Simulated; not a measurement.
**Molecular dynamics, with input and output: WH3BrClO2F3 (part 1 of 4)**

WH3BrClO2F3, computed with RKS PBE/def2-SVP.

It belongs to a series of runs on one base structure; here: dynamics from the highest image of the converged band. Figures and captions count atoms from 1; the log counts them from 0 in places.

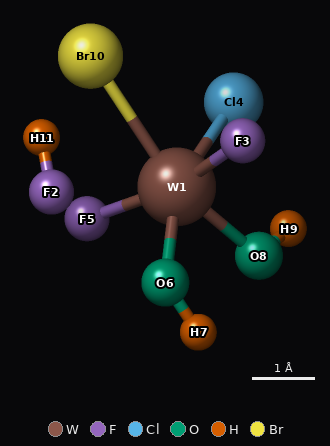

*The starting structure (ball-and-stick view, seen at a tilt; atoms are numbered from 1 in the order of the input). Sticks mark near contacts.*

Input file:
```yaml
crystal:
  periodic: [false, false, false]
  atoms:
    - { symbol: W, position_ang: [0.265446, 0.36447, -0.070182] }
    - { symbol: F, position_ang: [1.145548, -0.544156, 2.721427] }
    - { symbol: F, position_ang: [2.103741, 0.21739, -0.404853] }
    - { symbol: Cl, position_ang: [0.005679, 2.26393, -1.494852] }
    - { symbol: F, position_ang: [-1.396779, 0.624389, 0.756631] }
    - { symbol: O, position_ang: [0.195396, -1.447736, 0.373904] }
    - { symbol: H, position_ang: [-0.093033, -2.148688, -0.247472] }
    - { symbol: O, position_ang: [-0.361681, -0.39239, -1.722222] }
    - { symbol: H, position_ang: [-0.512434, 0.283054, -2.421802] }
    - { symbol: Br, position_ang: [1.014062, 2.219669, 1.547643] }
    - { symbol: H, position_ang: [1.290551, 0.387069, 2.827078] }
basis:
  gaussian: { orbitals: def2-SVP }
hamiltonian:
  xc: pbe
md:
  timestep: 0.5
  n_steps: 200
  ensemble: nve
  temperature: 100.0
  initial_velocities: maxwell_boltzmann
  seed: 8639
```

Run as:
```bash
dft run input.yaml --threads 4 --pin off --max-ram 5120MiB --backend cpu --events-out ev --progress --plain --runs-dir out
```

What the program printed:
```
Engine: dft, aarch64-unknown-linux-gnu
Functional definition: PBE
  parameter kappa = 0.804
  parameter beta = 0.06672455060314922
  exchange = pbe_x(kappa = kappa, mu = beta*pi^2/3)
  correlation = pbe_c(beta = beta)
1751 factors; their error is unknown
mean field evaluation 1: about -96627.8822 eV, gradient 1.0e2 eV
mean field evaluation 2: about -96273.4432 eV, gradient 3.5e2 eV
mean field evaluation 4: about -96642.3175 eV, gradient 5.1e1 eV
mean field evaluation 8: about -96646.9403 eV, gradient 1.3e0 eV
mean field evaluation 16: about -96646.8154 eV, gradient 1.3e-2 eV
mean field -96646.81543964 eV, -3551.7049578424 hartree, gradient 1.9e-5 eV, S^2 0.000000; 0 other end points of the search recorded, 0 dependent functions left out
the calculation of the forces begins
reference -96646.81551081 eV, -3551.7049604578 hartree; 56, 56 occupied and 111, 111 virtual orbitals, 1751 factors
md step     0: t =     0.00 fs  T =   100.0 K  F+E_penalty+E_count = -96646.81543964 eV  E_kin = 0.116334 eV  conserved = -96646.69910564 eV  (37 SCF iters)
these checks for a lower state are left out or cut short: starts, cluster_reference, orbital_swaps, neighbouring_geometries, increment
1751 factors; their error is unknown
mean field evaluation 32: about -96646.8148 eV, gradient 1.9e-5 eV
mean field -96646.81482478 eV, -3551.7049352468 hartree, gradient 1.9e-5 eV, S^2 0.000000; 0 other end points of the search recorded, 0 dependent functions left out
the calculation of the forces begins
reference -96646.81489597 eV, -3551.7049378629 hartree; 56, 56 occupied and 111, 111 virtual orbitals, 1751 factors
md step     1: t =     0.50 fs  T =    99.5 K  F+E_penalty+E_count = -96646.81482478 eV  E_kin = 0.115733 eV  conserved = -96646.69909136 eV  (35 SCF iters)
[... from here on the SCF iterations and repeated set-up lines of each step are left out, up to the last step ...]
md step     2: t =     1.00 fs  T =    98.0 K  F+E_penalty+E_count = -96646.81306995 eV  E_kin = 0.114019 eV  conserved = -96646.69905118 eV  (35 SCF iters)
md step     3: t =     1.50 fs  T =    96.1 K  F+E_penalty+E_count = -96646.81080141 eV  E_kin = 0.111798 eV  conserved = -96646.69900358 eV  (35 SCF iters)
md step     4: t =     2.00 fs  T =    94.4 K  F+E_penalty+E_count = -96646.80875842 eV  E_kin = 0.109787 eV  conserved = -96646.69897131 eV  (35 SCF iters)
md step     5: t =     2.50 fs  T =    93.2 K  F+E_penalty+E_count = -96646.80744154 eV  E_kin = 0.108472 eV  conserved = -96646.69896985 eV  (35 SCF iters)
md step     6: t =     3.00 fs  T =    92.7 K  F+E_penalty+E_count = -96646.80687484 eV  E_kin = 0.107876 eV  conserved = -96646.69899909 eV  (35 SCF iters)
md step     7: t =     3.50 fs  T =    92.5 K  F+E_penalty+E_count = -96646.80660705 eV  E_kin = 0.107563 eV  conserved = -96646.69904375 eV  (35 SCF iters)
md step     8: t =     4.00 fs  T =    91.9 K  F+E_penalty+E_count = -96646.80594683 eV  E_kin = 0.106865 eV  conserved = -96646.69908159 eV  (35 SCF iters)
md step     9: t =     4.50 fs  T =    90.4 K  F+E_penalty+E_count = -96646.80430487 eV  E_kin = 0.105210 eV  conserved = -96646.69909452 eV  (35 SCF iters)
md step    10: t =     5.00 fs  T =    88.0 K  F+E_penalty+E_count = -96646.80147265 eV  E_kin = 0.102395 eV  conserved = -96646.69907727 eV  (35 SCF iters)
md step    11: t =     5.50 fs  T =    84.8 K  F+E_penalty+E_count = -96646.79771332 eV  E_kin = 0.098676 eV  conserved = -96646.69903738 eV  (35 SCF iters)
md step    12: t =     6.00 fs  T =    81.4 K  F+E_penalty+E_count = -96646.79364433 eV  E_kin = 0.094652 eV  conserved = -96646.69899197 eV  (35 SCF iters)
md step    13: t =     6.50 fs  T =    78.2 K  F+E_penalty+E_count = -96646.78997116 eV  E_kin = 0.091011 eV  conserved = -96646.69896035 eV  (35 SCF iters)
md step    14: t =     7.00 fs  T =    75.8 K  F+E_penalty+E_count = -96646.78718814 eV  E_kin = 0.088233 eV  conserved = -96646.69895535 eV  (35 SCF iters)
md step    15: t =     7.50 fs  T =    74.3 K  F+E_penalty+E_count = -96646.78537336 eV  E_kin = 0.086394 eV  conserved = -96646.69897887 eV  (35 SCF iters)
md step    16: t =     8.00 fs  T =    73.2 K  F+E_penalty+E_count = -96646.78416199 eV  E_kin = 0.085142 eV  conserved = -96646.69902002 eV  (34 SCF iters)
md step    17: t =     8.50 fs  T =    72.1 K  F+E_penalty+E_count = -96646.78291670 eV  E_kin = 0.083857 eV  conserved = -96646.69905951 eV  (35 SCF iters)
md step    18: t =     9.00 fs  T =    70.4 K  F+E_penalty+E_count = -96646.78102673 eV  E_kin = 0.081948 eV  conserved = -96646.69907846 eV  (36 SCF iters)
md step    19: t =     9.50 fs  T =    68.0 K  F+E_penalty+E_count = -96646.77820370 eV  E_kin = 0.079137 eV  conserved = -96646.69906651 eV  (36 SCF iters)
md step    20: t =    10.00 fs  T =    65.0 K  F+E_penalty+E_count = -96646.77463842 eV  E_kin = 0.075610 eV  conserved = -96646.69902795 eV  (36 SCF iters)
md step    21: t =    10.50 fs  T =    61.8 K  F+E_penalty+E_count = -96646.77093144 eV  E_kin = 0.071951 eV  conserved = -96646.69898037 eV  (39 SCF iters)
md step    22: t =    11.00 fs  T =    59.2 K  F+E_penalty+E_count = -96646.76781852 eV  E_kin = 0.068872 eV  conserved = -96646.69894690 eV  (35 SCF iters)
md step    23: t =    11.50 fs  T =    57.5 K  F+E_penalty+E_count = -96646.76581819 eV  E_kin = 0.066875 eV  conserved = -96646.69894344 eV  (35 SCF iters)
md step    24: t =    12.00 fs  T =    56.7 K  F+E_penalty+E_count = -96646.76498528 eV  E_kin = 0.066014 eV  conserved = -96646.69897083 eV  (34 SCF iters)
md step    25: t =    12.50 fs  T =    56.6 K  F+E_penalty+E_count = -96646.76489700 eV  E_kin = 0.065882 eV  conserved = -96646.69901487 eV  (35 SCF iters)
md step    26: t =    13.00 fs  T =    56.6 K  F+E_penalty+E_count = -96646.76487091 eV  E_kin = 0.065817 eV  conserved = -96646.69905427 eV  (35 SCF iters)
md step    27: t =    13.50 fs  T =    56.1 K  F+E_penalty+E_count = -96646.76429183 eV  E_kin = 0.065220 eV  conserved = -96646.69907181 eV  (35 SCF iters)
md step    28: t =    14.00 fs  T =    54.9 K  F+E_penalty+E_count = -96646.76288258 eV  E_kin = 0.063821 eV  conserved = -96646.69906110 eV  (34 SCF iters)
md step    29: t =    14.50 fs  T =    53.1 K  F+E_penalty+E_count = -96646.76080663 eV  E_kin = 0.061779 eV  conserved = -96646.69902811 eV  (35 SCF iters)
md step    30: t =    15.00 fs  T =    51.2 K  F+E_penalty+E_count = -96646.75857733 eV  E_kin = 0.059590 eV  conserved = -96646.69898766 eV  (35 SCF iters)
md step    31: t =    15.50 fs  T =    49.7 K  F+E_penalty+E_count = -96646.75682599 eV  E_kin = 0.057869 eV  conserved = -96646.69895736 eV  (35 SCF iters)
md step    32: t =    16.00 fs  T =    49.1 K  F+E_penalty+E_count = -96646.75602516 eV  E_kin = 0.057074 eV  conserved = -96646.69895079 eV  (36 SCF iters)
md step    33: t =    16.50 fs  T =    49.3 K  F+E_penalty+E_count = -96646.75627615 eV  E_kin = 0.057304 eV  conserved = -96646.69897175 eV  (35 SCF iters)
md step    34: t =    17.00 fs  T =    50.1 K  F+E_penalty+E_count = -96646.75725034 eV  E_kin = 0.058238 eV  conserved = -96646.69901220 eV  (36 SCF iters)
md step    35: t =    17.50 fs  T =    50.9 K  F+E_penalty+E_count = -96646.75831797 eV  E_kin = 0.059263 eV  conserved = -96646.69905460 eV  (36 SCF iters)
md step    36: t =    18.00 fs  T =    51.4 K  F+E_penalty+E_count = -96646.75882066 eV  E_kin = 0.059741 eV  conserved = -96646.69907963 eV  (36 SCF iters)
md step    37: t =    18.50 fs  T =    51.0 K  F+E_penalty+E_count = -96646.75837054 eV  E_kin = 0.059295 eV  conserved = -96646.69907531 eV  (36 SCF iters)
md step    38: t =    19.00 fs  T =    49.8 K  F+E_penalty+E_count = -96646.75703379 eV  E_kin = 0.057990 eV  conserved = -96646.69904358 eV  (36 SCF iters)
md step    39: t =    19.50 fs  T =    48.4 K  F+E_penalty+E_count = -96646.75529942 eV  E_kin = 0.056299 eV  conserved = -96646.69900013 eV  (36 SCF iters)
md step    40: t =    20.00 fs  T =    47.2 K  F+E_penalty+E_count = -96646.75383688 eV  E_kin = 0.054870 eV  conserved = -96646.69896679 eV  (36 SCF iters)
md step    41: t =    20.50 fs  T =    46.6 K  F+E_penalty+E_count = -96646.75316116 eV  E_kin = 0.054201 eV  conserved = -96646.69896000 eV  (36 SCF iters)
md step    42: t =    21.00 fs  T =    46.8 K  F+E_penalty+E_count = -96646.75338002 eV  E_kin = 0.054398 eV  conserved = -96646.69898216 eV  (36 SCF iters)
md step    43: t =    21.50 fs  T =    47.4 K  F+E_penalty+E_count = -96646.75415441 eV  E_kin = 0.055133 eV  conserved = -96646.69902140 eV  (35 SCF iters)
md step    44: t =    22.00 fs  T =    48.0 K  F+E_penalty+E_count = -96646.75487885 eV  E_kin = 0.055820 eV  conserved = -96646.69905874 eV  (38 SCF iters)
md step    45: t =    22.50 fs  T =    48.0 K  F+E_penalty+E_count = -96646.75497378 eV  E_kin = 0.055896 eV  conserved = -96646.69907779 eV  (36 SCF iters)
md step    46: t =    23.00 fs  T =    47.3 K  F+E_penalty+E_count = -96646.75414164 eV  E_kin = 0.055070 eV  conserved = -96646.69907137 eV  (35 SCF iters)
md step    47: t =    23.50 fs  T =    45.9 K  F+E_penalty+E_count = -96646.75248186 eV  E_kin = 0.053439 eV  conserved = -96646.69904311 eV  (36 SCF iters)
md step    48: t =    24.00 fs  T =    44.2 K  F+E_penalty+E_count = -96646.75043609 eV  E_kin = 0.051431 eV  conserved = -96646.69900484 eV  (35 SCF iters)
md step    49: t =    24.50 fs  T =    42.7 K  F+E_penalty+E_count = -96646.74860094 eV  E_kin = 0.049628 eV  conserved = -96646.69897262 eV  (36 SCF iters)
md step    50: t =    25.00 fs  T =    41.7 K  F+E_penalty+E_count = -96646.74747951 eV  E_kin = 0.048520 eV  conserved = -96646.69895990 eV  (36 SCF iters)
md step    51: t =    25.50 fs  T =    41.5 K  F+E_penalty+E_count = -96646.74726732 eV  E_kin = 0.048294 eV  conserved = -96646.69897318 eV  (36 SCF iters)
md step    52: t =    26.00 fs  T =    41.9 K  F+E_penalty+E_count = -96646.74775586 eV  E_kin = 0.048748 eV  conserved = -96646.69900747 eV  (36 SCF iters)
md step    53: t =    26.50 fs  T =    42.4 K  F+E_penalty+E_count = -96646.74841027 eV  E_kin = 0.049362 eV  conserved = -96646.69904807 eV  (36 SCF iters)
md step    54: t =    27.00 fs  T =    42.6 K  F+E_penalty+E_count = -96646.74860142 eV  E_kin = 0.049525 eV  conserved = -96646.69907598 eV  (36 SCF iters)
md step    55: t =    27.50 fs  T =    42.0 K  F+E_penalty+E_count = -96646.74789998 eV  E_kin = 0.048823 eV  conserved = -96646.69907716 eV  (36 SCF iters)
md step    56: t =    28.00 fs  T =    40.6 K  F+E_penalty+E_count = -96646.74629193 eV  E_kin = 0.047242 eV  conserved = -96646.69905011 eV  (36 SCF iters)
md step    57: t =    28.50 fs  T =    38.8 K  F+E_penalty+E_count = -96646.74420003 eV  E_kin = 0.045193 eV  conserved = -96646.69900745 eV  (36 SCF iters)
md step    58: t =    29.00 fs  T =    37.2 K  F+E_penalty+E_count = -96646.74228765 eV  E_kin = 0.043318 eV  conserved = -96646.69896992 eV  (36 SCF iters)
md step    59: t =    29.50 fs  T =    36.3 K  F+E_penalty+E_count = -96646.74113829 eV  E_kin = 0.042183 eV  conserved = -96646.69895564 eV  (36 SCF iters)
md step    60: t =    30.00 fs  T =    36.1 K  F+E_penalty+E_count = -96646.74097674 eV  E_kin = 0.042006 eV  conserved = -96646.69897055 eV  (36 SCF iters)
md step    61: t =    30.50 fs  T =    36.6 K  F+E_penalty+E_count = -96646.74157527 eV  E_kin = 0.042569 eV  conserved = -96646.69900607 eV  (36 SCF iters)
md step    62: t =    31.00 fs  T =    37.3 K  F+E_penalty+E_count = -96646.74238191 eV  E_kin = 0.043337 eV  conserved = -96646.69904503 eV  (36 SCF iters)
md step    63: t =    31.50 fs  T =    37.6 K  F+E_penalty+E_count = -96646.74278721 eV  E_kin = 0.043717 eV  conserved = -96646.69907000 eV  (37 SCF iters)
md step    64: t =    32.00 fs  T =    37.2 K  F+E_penalty+E_count = -96646.74239434 eV  E_kin = 0.043323 eV  conserved = -96646.69907129 eV  (37 SCF iters)
md step    65: t =    32.50 fs  T =    36.2 K  F+E_penalty+E_count = -96646.74117567 eV  E_kin = 0.042127 eV  conserved = -96646.69904912 eV  (37 SCF iters)
md step    66: t =    33.00 fs  T =    34.8 K  F+E_penalty+E_count = -96646.73947009 eV  E_kin = 0.040457 eV  conserved = -96646.69901315 eV  (38 SCF iters)
md step    67: t =    33.50 fs  T =    33.4 K  F+E_penalty+E_count = -96646.73783328 eV  E_kin = 0.038855 eV  conserved = -96646.69897841 eV  (37 SCF iters)
md step    68: t =    34.00 fs  T =    32.5 K  F+E_penalty+E_count = -96646.73680163 eV  E_kin = 0.037842 eV  conserved = -96646.69896004 eV  (37 SCF iters)
md step    69: t =    34.50 fs  T =    32.4 K  F+E_penalty+E_count = -96646.73665602 eV  E_kin = 0.037689 eV  conserved = -96646.69896712 eV  (37 SCF iters)
md step    70: t =    35.00 fs  T =    32.9 K  F+E_penalty+E_count = -96646.73728246 eV  E_kin = 0.038284 eV  conserved = -96646.69899801 eV  (37 SCF iters)
md step    71: t =    35.50 fs  T =    33.7 K  F+E_penalty+E_count = -96646.73820130 eV  E_kin = 0.039162 eV  conserved = -96646.69903957 eV  (37 SCF iters)
md step    72: t =    36.00 fs  T =    34.1 K  F+E_penalty+E_count = -96646.73877185 eV  E_kin = 0.039699 eV  conserved = -96646.69907254 eV  (36 SCF iters)
md step    73: t =    36.50 fs  T =    33.9 K  F+E_penalty+E_count = -96646.73849091 eV  E_kin = 0.039411 eV  conserved = -96646.69908041 eV  (37 SCF iters)
md step    74: t =    37.00 fs  T =    32.8 K  F+E_penalty+E_count = -96646.73724559 eV  E_kin = 0.038187 eV  conserved = -96646.69905820 eV  (37 SCF iters)
md step    75: t =    37.50 fs  T =    31.3 K  F+E_penalty+E_count = -96646.73538683 eV  E_kin = 0.036371 eV  conserved = -96646.69901592 eV  (36 SCF iters)
md step    76: t =    38.00 fs  T =    29.7 K  F+E_penalty+E_count = -96646.73357324 eV  E_kin = 0.034599 eV  conserved = -96646.69897408 eV  (35 SCF iters)
md step    77: t =    38.50 fs  T =    28.8 K  F+E_penalty+E_count = -96646.73245451 eV  E_kin = 0.033501 eV  conserved = -96646.69895322 eV  (36 SCF iters)
md step    78: t =    39.00 fs  T =    28.7 K  F+E_penalty+E_count = -96646.73235580 eV  E_kin = 0.033393 eV  conserved = -96646.69896306 eV  (36 SCF iters)
md step    79: t =    39.50 fs  T =    29.3 K  F+E_penalty+E_count = -96646.73312717 eV  E_kin = 0.034129 eV  conserved = -96646.69899797 eV  (36 SCF iters)
md step    80: t =    40.00 fs  T =    30.2 K  F+E_penalty+E_count = -96646.73422920 eV  E_kin = 0.035189 eV  conserved = -96646.69904064 eV  (35 SCF iters)
md step    81: t =    40.50 fs  T =    30.9 K  F+E_penalty+E_count = -96646.73499890 eV  E_kin = 0.035928 eV  conserved = -96646.69907137 eV  (36 SCF iters)
md step    82: t =    41.00 fs  T =    30.8 K  F+E_penalty+E_count = -96646.73495650 eV  E_kin = 0.035880 eV  conserved = -96646.69907688 eV  (36 SCF iters)
md step    83: t =    41.50 fs  T =    30.1 K  F+E_penalty+E_count = -96646.73401480 eV  E_kin = 0.034960 eV  conserved = -96646.69905511 eV  (36 SCF iters)
md step    84: t =    42.00 fs  T =    28.8 K  F+E_penalty+E_count = -96646.73251289 eV  E_kin = 0.033498 eV  conserved = -96646.69901536 eV  (36 SCF iters)
md step    85: t =    42.50 fs  T =    27.6 K  F+E_penalty+E_count = -96646.73107076 eV  E_kin = 0.032096 eV  conserved = -96646.69897450 eV  (36 SCF iters)
md step    86: t =    43.00 fs  T =    27.0 K  F+E_penalty+E_count = -96646.73032475 eV  E_kin = 0.031375 eV  conserved = -96646.69895010 eV  (35 SCF iters)
md step    87: t =    43.50 fs  T =    27.2 K  F+E_penalty+E_count = -96646.73064932 eV  E_kin = 0.031695 eV  conserved = -96646.69895406 eV  (38 SCF iters)
md step    88: t =    44.00 fs  T =    28.4 K  F+E_penalty+E_count = -96646.73197919 eV  E_kin = 0.032994 eV  conserved = -96646.69898531 eV  (36 SCF iters)
md step    89: t =    44.50 fs  T =    29.9 K  F+E_penalty+E_count = -96646.73382469 eV  E_kin = 0.034794 eV  conserved = -96646.69903026 eV  (35 SCF iters)
md step    90: t =    45.00 fs  T =    31.3 K  F+E_penalty+E_count = -96646.73548478 eV  E_kin = 0.036417 eV  conserved = -96646.69906795 eV  (36 SCF iters)
md step    91: t =    45.50 fs  T =    32.1 K  F+E_penalty+E_count = -96646.73637210 eV  E_kin = 0.037292 eV  conserved = -96646.69907988 eV  (36 SCF iters)
md step    92: t =    46.00 fs  T =    32.0 K  F+E_penalty+E_count = -96646.73629779 eV  E_kin = 0.037238 eV  conserved = -96646.69905977 eV  (37 SCF iters)
md step    93: t =    46.50 fs  T =    31.4 K  F+E_penalty+E_count = -96646.73557047 eV  E_kin = 0.036554 eV  conserved = -96646.69901660 eV  (35 SCF iters)
md step    94: t =    47.00 fs  T =    30.8 K  F+E_penalty+E_count = -96646.73485145 eV  E_kin = 0.035879 eV  conserved = -96646.69897197 eV  (35 SCF iters)
md step    95: t =    47.50 fs  T =    30.8 K  F+E_penalty+E_count = -96646.73482509 eV  E_kin = 0.035876 eV  conserved = -96646.69894866 eV  (35 SCF iters)
md step    96: t =    48.00 fs  T =    31.7 K  F+E_penalty+E_count = -96646.73585137 eV  E_kin = 0.036893 eV  conserved = -96646.69895832 eV  (34 SCF iters)
md step    97: t =    48.50 fs  T =    33.3 K  F+E_penalty+E_count = -96646.73778319 eV  E_kin = 0.038787 eV  conserved = -96646.69899609 eV  (35 SCF iters)
md step    98: t =    49.00 fs  T =    35.2 K  F+E_penalty+E_count = -96646.74003991 eV  E_kin = 0.040996 eV  conserved = -96646.69904370 eV  (34 SCF iters)
md step    99: t =    49.50 fs  T =    36.8 K  F+E_penalty+E_count = -96646.74189073 eV  E_kin = 0.042812 eV  conserved = -96646.69907864 eV  (35 SCF iters)
md step   100: t =    50.00 fs  T =    37.6 K  F+E_penalty+E_count = -96646.74279955 eV  E_kin = 0.043714 eV  conserved = -96646.69908575 eV  (35 SCF iters)
md step   101: t =    50.50 fs  T =    37.5 K  F+E_penalty+E_count = -96646.74266384 eV  E_kin = 0.043601 eV  conserved = -96646.69906263 eV  (35 SCF iters)
md step   102: t =    51.00 fs  T =    36.8 K  F+E_penalty+E_count = -96646.74185161 eV  E_kin = 0.042831 eV  conserved = -96646.69902056 eV  (35 SCF iters)
md step   103: t =    51.50 fs  T =    36.1 K  F+E_penalty+E_count = -96646.74102776 eV  E_kin = 0.042049 eV  conserved = -96646.69897843 eV  (35 SCF iters)
md step   104: t =    52.00 fs  T =    36.0 K  F+E_penalty+E_count = -96646.74085234 eV  E_kin = 0.041896 eV  conserved = -96646.69895609 eV  (35 SCF iters)
md step   105: t =    52.50 fs  T =    36.7 K  F+E_penalty+E_count = -96646.74167430 eV  E_kin = 0.042710 eV  conserved = -96646.69896441 eV  (35 SCF iters)
md step   106: t =    53.00 fs  T =    38.1 K  F+E_penalty+E_count = -96646.74336108 eV  E_kin = 0.044360 eV  conserved = -96646.69900080 eV  (35 SCF iters)
md step   107: t =    53.50 fs  T =    39.8 K  F+E_penalty+E_count = -96646.74534343 eV  E_kin = 0.046294 eV  conserved = -96646.69904903 eV  (35 SCF iters)
```

The PBE/def2-SVP dynamics run behind this (11 atoms in its input) needed 9 min of wall time on 4 threads of Arm Neoverse V2, with a peak memory of 0.28 GiB. The host was shared, and the program was a development build.
